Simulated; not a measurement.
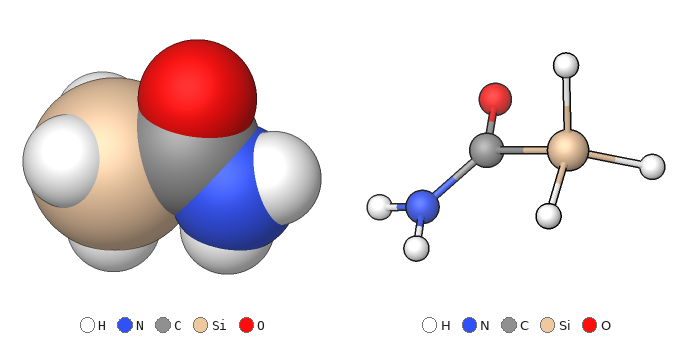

Both panels show the same species.

The geometry was computed by an optimisation with PBE0-D4/def2-TZVP.

What does the picture show?

Formula CH5NOSi. The point group is Cs. Coordination: 1 N trigonal planar; 1 C trigonal planar; 1 Si tetrahedral.

More results for the same structure follow; atom numbers are the same in all pictures, views and colours differ.

Geometry

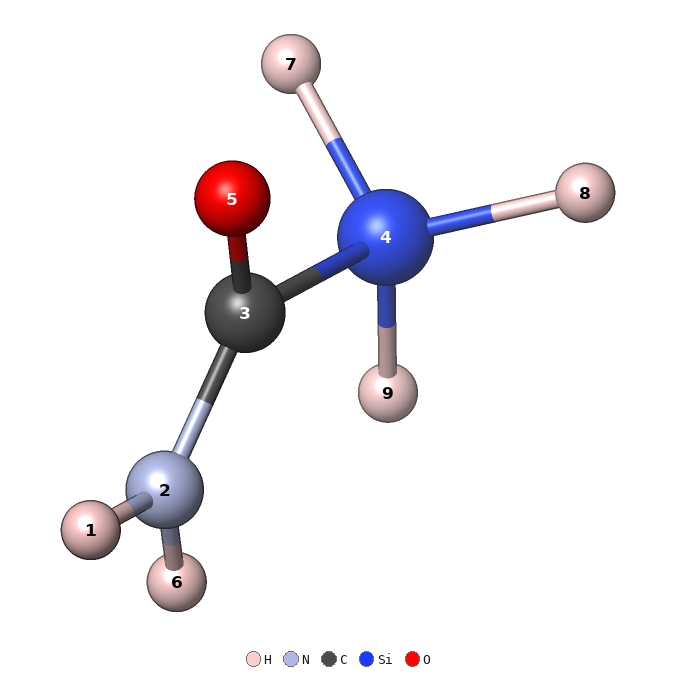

Atoms carry their numbers in the input.

Give the bond lengths.

```
  bond  length (Å)
 H1–N2       1.009
 N2–C3       1.354
 N2–H6       1.004
C3–Si4       1.923
 C3–O5       1.216
Si4–H7       1.482
Si4–H8       1.482
Si4–H9       1.491
```

Dipole moment

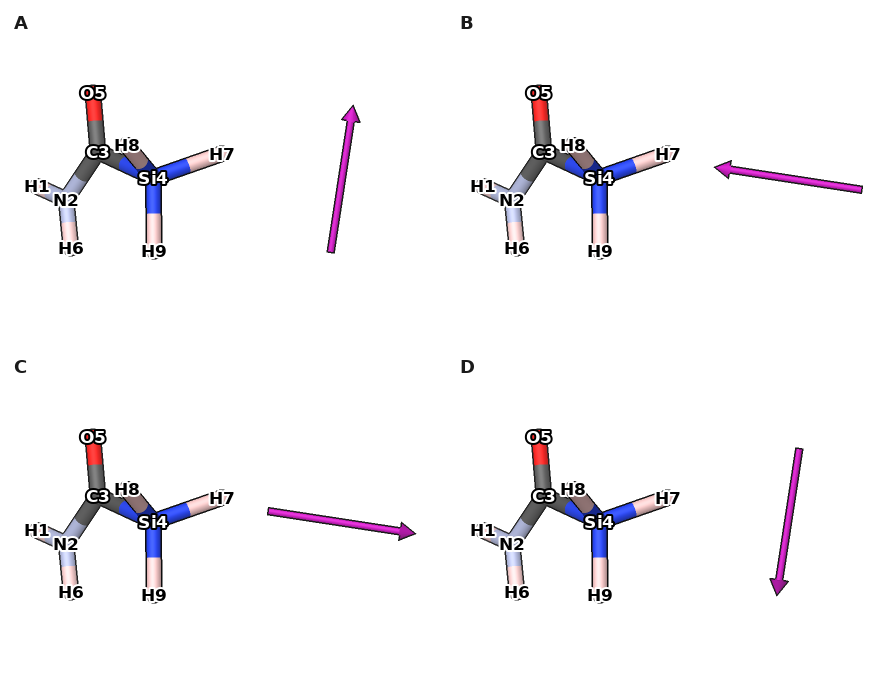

The same molecule four times, each with an arrow. Properties computed with RKS PBE0-D4/def2-TZVP.

Which arrow points along the dipole moment, from the negative to the positive end?

D. The dipole moment is 3.57 D; it points from the side of O5 to the side of H6 (the outermost atoms at the two ends).

Vibrations

Harmonic vibrations computed with RKS PBE0-D4/def2-TZVP at a stationary point of the same level.

How many vibrational modes are there, and where do they lie?

21 modes: 95, 214, 288, 384, 408, 614, 624, 671, 736, 903, 937, 938, 1089, 1317, 1616, 1749, 2205, 2254, 2262, 3583, 3737 cm⁻¹.

Thermal motion

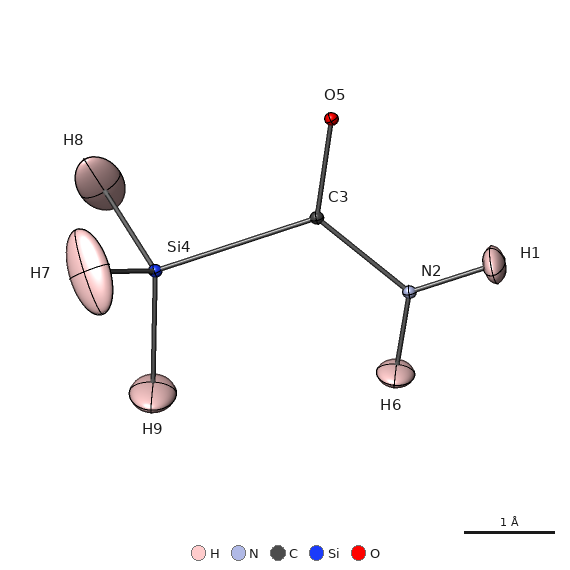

Displacement ellipsoids at the 50 % level, from the internal vibrations of the free molecule (harmonic, no overall translation or rotation; no half-axis is drawn under 0.075 Å). Vibrations computed with RKS PBE0-D4/def2-TZVP. Temperature: 100 K.

Which atom has the largest mean-square displacement?

H7, H8, with U_eq = 0.0458 Å².

Does H7 move more along its bond or across it?

Across it: the root-mean-square amplitude is 0.086 Å along the bond and up to 0.322 Å across, since bending and torsion are softer than stretching.

List U_eq and the three principal root-mean-square amplitudes for each kind of atom.

| atom | U_eq (Å²) | rms amplitudes (Å) |
| --- | --- | --- |
| H1 | 0.0199 | 0.079, 0.129, 0.192 |
| N2 | 0.0017 | 0.028, 0.046, 0.048 |
| C3 | 0.0016 | 0.034, 0.039, 0.047 |
| Si4 | 0.00044 | 0.011, 0.021, 0.028 |
| O5 | 0.0014 | 0.028, 0.035, 0.047 |
| H6 | 0.0228 | 0.071, 0.138, 0.211 |
| H7, H8 | 0.0458 | 0.086, 0.163, 0.322 |
| H9 | 0.0412 | 0.088, 0.168, 0.296 |

Charges

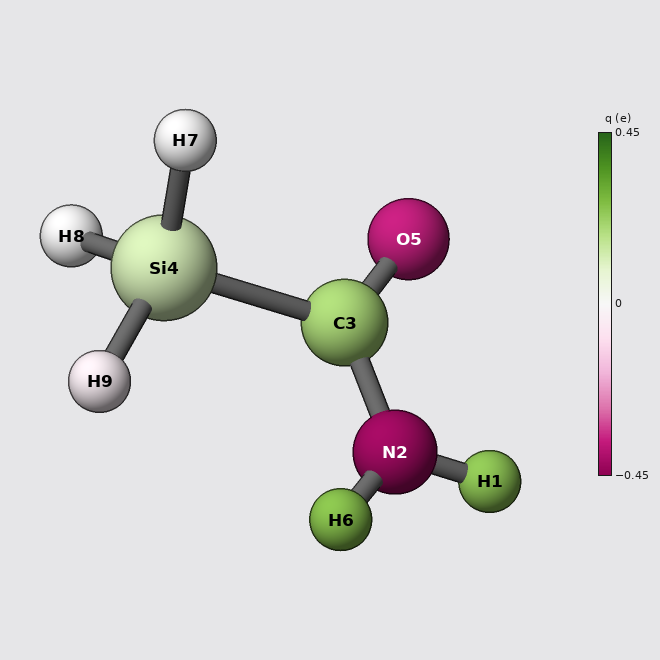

Atoms are coloured by their Mulliken charges. Properties computed with RKS PBE0-D4/def2-TZVP.

Which atom carries the highest charge (most positive or least negative)?

H6 (0.25 e).

And the lowest?

N2 (−0.41 e).

List the Mulliken charges.

| atom | value (e) |
| --- | --- |
| H1 | 0.24 |
| N2 | −0.41 |
| C3 | 0.19 |
| Si4 | 0.12 |
| O5 | −0.35 |
| H6 | 0.25 |
| H7 | 0.00 |
| H8 | 0.00 |
| H9 | −0.03 |

Mulliken values depend strongly on the basis set and can even reverse the polarity of a bond.

Wall time of the runs with 9 atoms in the input: PBE0-D4/def2-TZVP, 22 s; PBE0-D4/def2-TZVP vibrational analysis, 56 s. They ran on 4 threads of Arm Neoverse V2. Launch command: `dft run in.yaml --threads 4 --pin off --events-out ev --progress --plain --max-ram 9574MiB`. The times give a sense of scale, and aren't a controlled comparison. The hosts were shared, so the times are rough. The program was a development build.
